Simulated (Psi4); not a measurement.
# AlH2ClF− (SMILES [F][AlH2-][Cl]): CCSD/def2-SVPD (Cholesky decomposition, Cholesky for correlation)

What is the energy change on altering one bond length of AlH2ClF− at CCSD/def2-SVPD (Cholesky decomposition, Cholesky for correlation)? 

The calculation is run with Psi4 1.11.

5 further runs of the same task are left out: 5 that didn't finish.

### 1 The structure to begin with

The species is AlH2ClF− (5 atoms), meant as a singlet with charge -1. SMILES: `[F][AlH2-][Cl]`. Geometry: a GFN2-xTB relaxation, a rough one for these elements and not checked as a minimum.

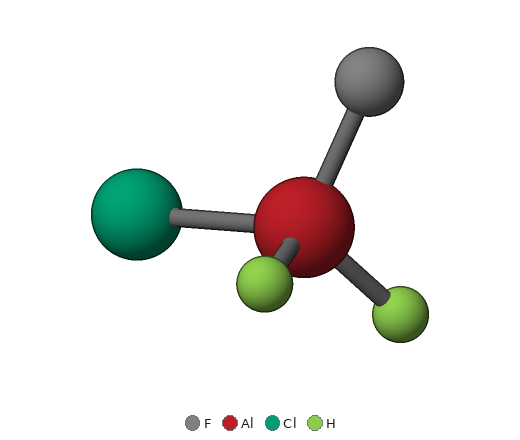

Viewed from a chosen angle; fluorine grey, aluminium red, chlorine teal, hydrogen green.

### 2 A single-point energy at CCSD/def2-SVPD (Cholesky decomposition, Cholesky for correlation)

Input file input.json:

```json
{
 "schema_name": "qcschema_input",
 "schema_version": 1,
 "molecule": {
  "schema_name": "qcschema_molecule",
  "schema_version": 2,
  "symbols": ["F", "Al", "Cl", "H", "H"],
  "geometry": [-2.25495349, 0.21573113, 2.32192539, -0.16429279, 0.11774883, -0.09898385, 3.12538024, -1.87638466, 0.96627366, -1.38450785, -1.36404211, -2.39810025, 0.67837388, 2.9069657, -0.79109605],
  "molecular_charge": -1,
  "molecular_multiplicity": 1,
  "fix_symmetry": "c1"
 },
 "driver": "energy",
 "model": {
  "method": "ccsd",
  "basis": "def2-SVPD"
 },
 "keywords": {
  "reference": "rhf",
  "scf_type": "cd",
  "freeze_core": true,
  "cc_type": "cd"
 }
}
```

Started as:

```
psi4 --qcschema input.json -n 1 --memory 1600MB
```

stdout:

```text
[...]
  Running in c1 symmetry.
[...]
  Nuclear repulsion =  136.186832072048588
[...]
  Multiplicity = 1
[...]
  Nalpha       = 21
  Nbeta        = 21
[...]
    Number of basis functions: 90
[...]
   @RHF iter   1:  -801.86138898111585   -8.98242e-01   4.46150e-03 ADIIS/DIIS
[...]
   @RHF iter  10:  -801.92706161372530   -1.83036e-11   6.16085e-09 DIIS
[...]
    Orbital Energies [Eh]
    ---------------------
    Doubly Occupied:
       1A   -104.588347     2A    -58.256475     3A    -26.046378
       4A    -10.351559     5A     -7.825864     6A     -7.824314
       7A     -7.824258     8A     -4.684851     9A     -3.004898
      10A     -3.003597    11A     -3.002254    12A     -1.303705
      13A     -0.882035    14A     -0.475820    15A     -0.422443
      16A     -0.422211    17A     -0.362392    18A     -0.288026
      19A     -0.283767    20A     -0.261492    21A     -0.209965
[...]
  @RHF Final Energy:  -801.92706161372530
   => Energetics <=
    Nuclear Repulsion Energy =            136.1868320720485883
    One-Electron Energy =               -1393.5784825056266527
    Two-Electron Energy =                 455.4645888198527359
    Total Energy =                       -801.9270616137253000
[...]
 Multipole Moments:
 ------------------------------------------------------------------------------------
     Multipole            Electronic (a.u.)      Nuclear  (a.u.)        Total (a.u.)
 ------------------------------------------------------------------------------------
 L = 1.  Multiply by 2.5417464519 to convert [e a0] to [Debye]
 Dipole X            :          0.7543674           -0.3016803            0.4526871
 Dipole Y            :         -1.5540561            1.1788608           -0.3751953
 Dipole Z            :          3.1612898           -2.7421453            0.4191444
 Magnitude           :                                                    0.7220659
[...]
      * MP2 total energy:                  -802.360807546512
[...]
      * CCSD total energy:                 -802.389083181147
[...]
```

The result, in JSON:

```text
{
 "driver": "energy",
 "model": {
  "method": "ccsd",
  "basis": "def2-SVPD"
 },
 "success": true,
 "return_result": -802.3890831811472,
 "properties": {
  "calcinfo_nbasis": 90,
  "calcinfo_nmo": 90,
  "calcinfo_nalpha": 21,
  "calcinfo_nbeta": 21,
  "calcinfo_natom": 5,
  "nuclear_repulsion_energy": 136.1868320720486,
  "return_energy": -802.3890831811472,
  "scf_one_electron_energy": -1393.5784825056267,
  "scf_two_electron_energy": 455.46458881985274,
  "scf_dipole_moment": [0.45268708098169347, -0.37519526795803815, 0.4191444445716441],
  "scf_total_energy": -801.9270616137253,
  "scf_iterations": 10,
  "mp2_same_spin_correlation_energy": -0.10885321049282709,
  "mp2_opposite_spin_correlation_energy": -0.3248927222940464,
  "mp2_singles_energy": 0.0,
  "mp2_doubles_energy": -0.4337459327868735,
  "mp2_correlation_energy": -0.4337459327868735,
  "mp2_total_energy": -802.3608075465122,
  "ccsd_same_spin_correlation_energy": -0.10000684617124572,
  "ccsd_opposite_spin_correlation_energy": -0.36201472125061895,
  "ccsd_singles_energy": 0.0,
  "ccsd_doubles_energy": -0.4620215674218647,
  "ccsd_correlation_energy": -0.4620215674218647,
  "ccsd_total_energy": -802.3890831811472,
  "ccsd_iterations": 15
 }
}
```

Run time: 14 s. Hardware: 1 thread of AMD EPYC 7R43 (Zen 3), shared host; peak memory 0.24 GiB.

### 3 The distorted shape

Input file alclfh2.xyz:

```xyz
5
AlClFH2
F     -0.934989     0.427809     1.715361
Al     0.171341     0.375959     0.434271
Cl     1.912161    -0.679291     0.997981
H     -0.732650    -0.721820    -1.269020
H      0.617261     1.851949     0.068021
```

Input file run.py:

```python
import numpy as np
from ase.calculators.psi4 import Psi4
from ase.io import read

atoms = read('alclfh2.xyz')
calc = Psi4(atoms=atoms, method='ccsd', basis='def2-SVPD', memory='1600MB', num_threads=1, charge=-1, multiplicity=1, label='psi4-calc', reference='rhf')
calc.psi4.set_options({'scf_type': 'cd', 'freeze_core': True, 'cc_type': 'cd'})
atoms.calc = calc

print(f'energy: {atoms.get_potential_energy():.6f} eV')
```

Started as:

```
python run.py
```

psi4-calc.dat:

```text
[...]
  Running in c1 symmetry.
[...]
  Nuclear repulsion =  134.190879237690297
[...]
  Multiplicity = 1
[...]
  Nalpha       = 21
  Nbeta        = 21
[...]
    Number of basis functions: 90
[...]
   @RHF iter   1:  -801.82631786475940   -9.78445e-01   4.42395e-03 ADIIS/DIIS
[...]
   @RHF iter  10:  -801.89024534842611   -1.56888e-11   6.24846e-09 DIIS
[...]
    Orbital Energies [Eh]
    ---------------------
    Doubly Occupied:
       1A   -104.606612     2A    -58.313054     3A    -26.067710
       4A    -10.369583     5A     -7.843921     6A     -7.842256
       7A     -7.842216     8A     -4.734885     9A     -3.055142
      10A     -3.053949    11A     -3.052516    12A     -1.323968
      13A     -0.899119    14A     -0.493499    15A     -0.442182
      16A     -0.440395    17A     -0.372339    18A     -0.303679
      19A     -0.294361    20A     -0.266389    21A     -0.173072
[...]
  @RHF Final Energy:  -801.89024534842611
   => Energetics <=
    Nuclear Repulsion Energy =            134.1908792376902966
    One-Electron Energy =               -1388.5805570451741460
    Two-Electron Energy =                 452.4994324590577435
    Total Energy =                       -801.8902453484261059
[...]
 Multipole Moments:
 ------------------------------------------------------------------------------------
     Multipole            Electronic (a.u.)      Nuclear  (a.u.)        Total (a.u.)
 ------------------------------------------------------------------------------------
 L = 1.  Multiply by 2.5417464519 to convert [e a0] to [Debye]
 Dipole X            :          1.4581566           -0.5466699            0.9114867
 Dipole Y            :         -0.8437500            0.8813524            0.0376024
 Dipole Z            :          4.3083254           -3.2037529            1.1045725
 Magnitude           :                                                    1.4325859
[...]
      * MP2 total energy:                  -802.324427272017
[...]
      * CCSD total energy:                 -802.354286385591
[...]
```

Standard output:

```text
energy: -21833.172215 eV
```

Run time: 15 s. Hardware: 1 thread of AMD EPYC 7R43 (Zen 3), shared host; peak memory 0.25 GiB.

### 4 Results

Level: CCSD/def2-SVPD (Cholesky decomposition, Cholesky for correlation), 11 core orbitals frozen.

| quantity | value |
| --- | --- |
| first shape: total energy | -802.38908 Eh |
| first shape: HOMO energy (Hartree–Fock orbitals) | -5.71 eV |
| first shape: LUMO energy (Hartree–Fock orbitals) | 5.22 eV |
| first shape: HOMO–LUMO gap (to an unbound level, set by the basis) | 10.93 eV |
| first shape: correlation energy (11 core orbitals frozen) | -462.0 mEh |
| first shape: T1 diagnostic | 0.012 |
| distorted shape: total energy | -802.35429 Eh |
| distorted shape: HOMO energy (Hartree–Fock orbitals) | -4.71 eV |
| distorted shape: LUMO energy (Hartree–Fock orbitals) | 5.38 eV |
| distorted shape: HOMO–LUMO gap (to an unbound level, set by the basis) | 10.09 eV |
| distorted shape: correlation energy (11 core orbitals frozen) | -464.0 mEh |
| distorted shape: T1 diagnostic | 0.013 |
| energy change with the Al2–H4 bond stretched from 1.585 to 2.219 Å | 0.947 eV |

**Reading.** With the Al2–H4 bond stretched from 1.585 to 2.219 Å the energy rises by 0.95 eV (21.8 kcal/mol). The first shape isn't relaxed at this level, so the change isn't measured from a minimum.
